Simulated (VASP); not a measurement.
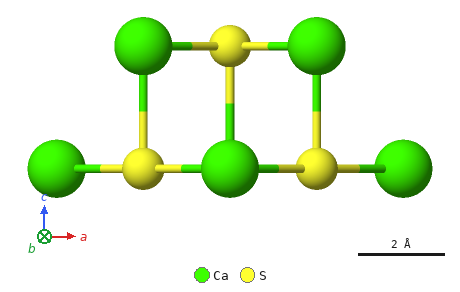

Starting structure of a slab of composition CaS. Style: ball-and-stick. Shown: the atoms within 4.2 Å of the atom that moves most (axes of the 2 × 2 repeat of the cell, outlined in the plane, without the vacuum), along the b axis.

The run lets the atoms move in a fixed cell.

Method: Kohn-Sham DFT of a periodic cell, PBE, VASP PAW PBE potentials, recommended (VASP).

The input:
```
SYSTEM = CaS
PREC     = Accurate       ! precision mode
ENCUT    = 700            ! plane-wave cutoff, eV
EDIFF    = 1E-7           ! SCF threshold, eV
ISMEAR   = 0              ! smearing method
SIGMA    = 0.03           ! smearing width, eV
LREAL    = .False.        ! projectors in reciprocal space
LASPH    = .True.         ! aspherical terms in the spheres
NELM     = 120            ! most SCF steps
ALGO     = Normal         ! electronic algorithm
ISIF     = 2              ! what is computed and relaxed
LWAVE    = .False.        ! write WAVECAR
LCHARG   = .False.        ! write CHGCAR
LDIPOL   = .True.       
IDIPOL   = 3            
DIPOL    = 0.5 0.5 0.500
GGA      = PE             ! functional
IBRION   = 2              ! ionic algorithm
NSW      = 90             ! ionic steps
EDIFFG   = -0.01          ! ionic threshold
KPAR     = 2
```

Run as
```bash
cat potpaw_PBE.64/Ca_sv/POTCAR potpaw_PBE.64/S/POTCAR > POTCAR
mpirun -np 2 vasp_std > vasp.out
```

The structure:
```xyz
8
Lattice="4.0434 0.0000 0.0000 0.0000 4.0434 0.0000 0.0000 0.0000 22.5773" Properties=species:S:1:pos:R:3 pbc="T T T"
Ca    0.0000    0.0000    7.0000
Ca    2.0217    2.0217    9.8591
Ca    0.0000    0.0000   12.7182
Ca    2.0217    2.0217   15.5773
S     2.0217    2.0217    7.0000
S     0.0000    0.0000    9.8591
S     2.0217    2.0217   12.7182
S     0.0000    0.0000   15.5773
```

> What does the optimiser find from here?

Over 9 geometry steps the energy falls by 43.2 meV per cell of the calculation. The largest force component goes from 0.42 to 0.0069 eV/Å. The largest moves relative to the layer's centre, 0.084 Å, are those of Ca atoms. Largest moves by element: Ca 0.084 Å, S 0.028 Å. The cell stays as it was. Among the contacts that change: Ca–S 2.859 → 2.789 Å, Ca–S 2.859 → 2.866 Å. Bond angles that change, for instance: S–Ca–S 180.0° → 175.5°, S–Ca–S 90.0° → 92.3°.

The end point in the same view:

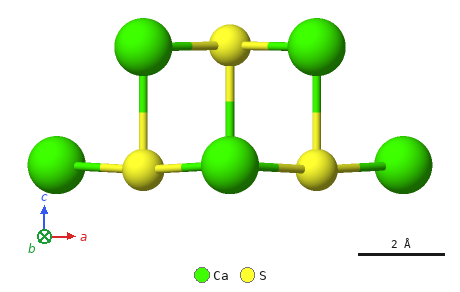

Time and hardware: the PBE relaxation behind this (8 atoms in its input) took 15 min of wall time on 2 MPI ranks of Intel Xeon 6975P-C (Granite Rapids). The host was shared with other jobs.
